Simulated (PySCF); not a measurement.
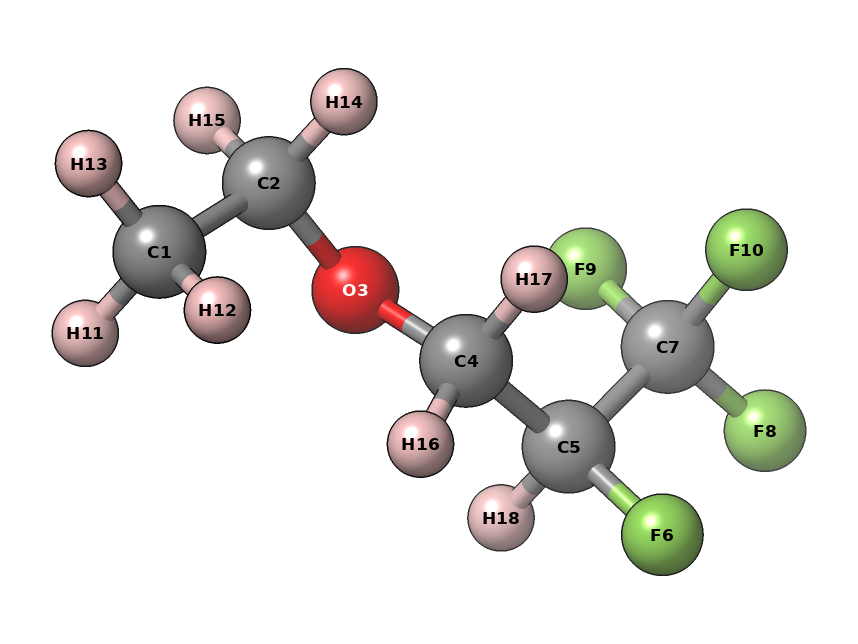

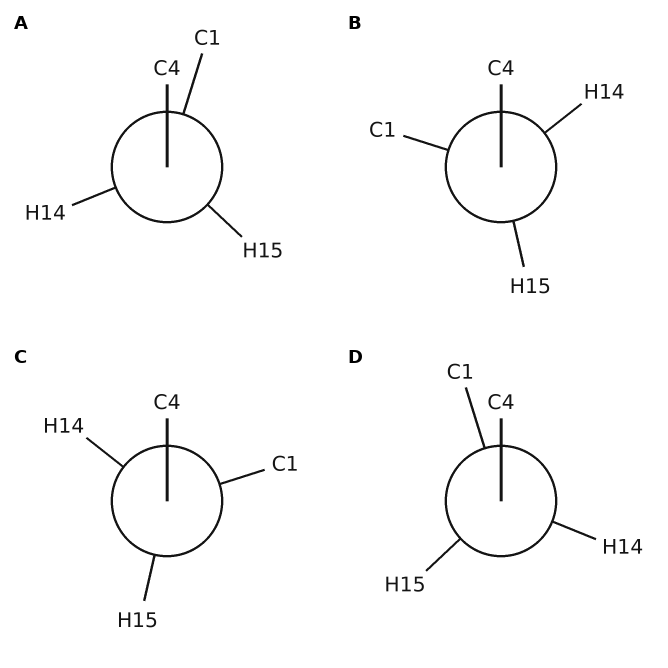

Depth is shown by fading: the farther an atom, the more it takes the colour of the background. Bonds that would overlap in a projection are set slightly apart. Computed geometry: PBE0-D3(BJ)/def2-SVP optimisation. No frequency run is at hand to confirm it as a minimum.

**Which Newman projection shows the view along O3–C2, with O3 in front?**

B. The torsion angle C4–O3–C2–C1 is −72°, synclinal (gauche).

The PBE0-D3(BJ)/def2-SVP geometry optimisation behind this (18 atoms in its input) took 6.6 min on one thread of Intel Xeon at 2.5 GHz, with a peak memory of 0.76 GiB. The host was shared, so the time is rough.
